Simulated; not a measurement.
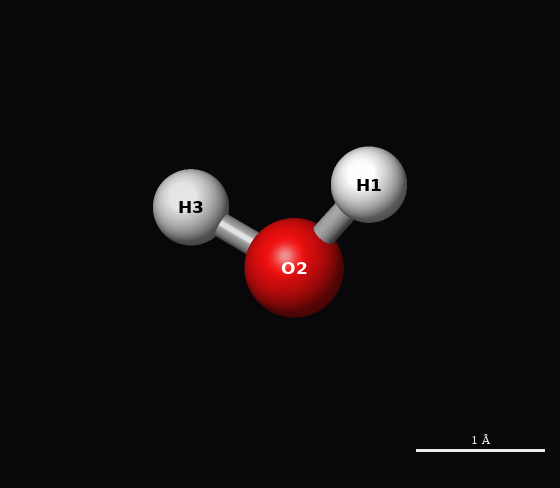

Numbered structure. Computed geometry: PBE0-D4/def2-TZVP optimisation.

Estimate the angles H1–O2–H3.

```
   angle  degrees
H1–O2–H3    105.1
```

The PBE0-D4/def2-TZVP relaxation behind this (3 atoms in its input) took 0.55 s on 4 threads of Arm Neoverse V2. The host was shared with other jobs. The program was a development build.
